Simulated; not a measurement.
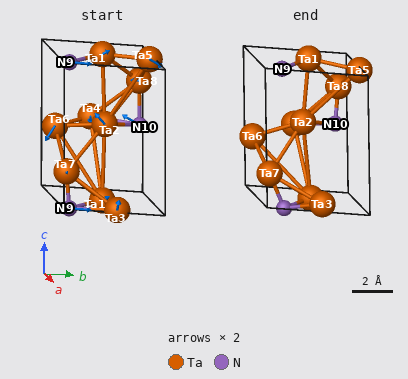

The structure of crystalline Ta₄N (a generated structure, set up in P1) (coarse preliminary run) before (left) and after (right) a relaxation, at one scale. The blue arrows give the displacements (the part carried along by the change of the cell is left out), 2 times their true length.

A ball-and-stick model of the cell of the calculation, reduced to other axes, seen slightly off an axis. Lengths and directions refer to the drawn axes.

Theory: DFT PBE, scalar-relativistic, plane waves, PAW. Settings: plane-wave cutoff 420 eV; k-point mesh 6 × 6 × 4; occupations gaussian; smearing width 0.2 eV; no spin polarisation; cell and atoms relaxed; force threshold 0.025 eV/Å; at most 60 steps.

**Summarise the run.**

The run was cut off at its time limit before the relaxation converged, so the last structure is only a point on the way. The largest move relative to the cell is that of N9, 0.59 Å roughly along [−1 2 0]. Largest moves by element: N 0.59 Å, Ta 0.47 Å. The volume changes by −1.7 %, with a 5.241 → 5.254 Å (+0.3 %), b 5.305 → 5.369 Å (+1.2 %), c 7.558 → 7.245 Å (−4.1 %), α 89.6° → 90.8°, β 89.5° → 88.0°, γ 60.7° → 61.9°. Near-neighbour distances that change, for instance: Ta3–Ta6 4.406 → 3.591 Å, Ta2–Ta5 4.584 → 3.776 Å, Ta1–Ta6 4.644 → 3.853 Å, Ta3–Ta4 3.719 → 3.046 Å. New near contacts form: Ta3–Ta4 (3.72 → 3.05 Å). Bond angles that change, for instance: Ta7–N9–Ta8 160.6° → 120.0°, Ta3–N9–Ta8 103.9° → 130.6°, Ta6–N10–Ta7 94.0° → 74.5°. The space group stays P1 (No. 1). After 4 geometry steps the energy has fallen by 899 meV per atom. Largest force component: 24 eV/Å at the start, 2.4 eV/Å at the end. Pressure: 16.37 GPa at the start and −0.39 GPa at the end. Cost: 7 min on 1 thread of Intel(R) Xeon(R) Platinum 8259CL CPU @ 2.50GHz (Skylake/Cascade Lake), with other jobs on the host, peak memory 0.93 GiB.
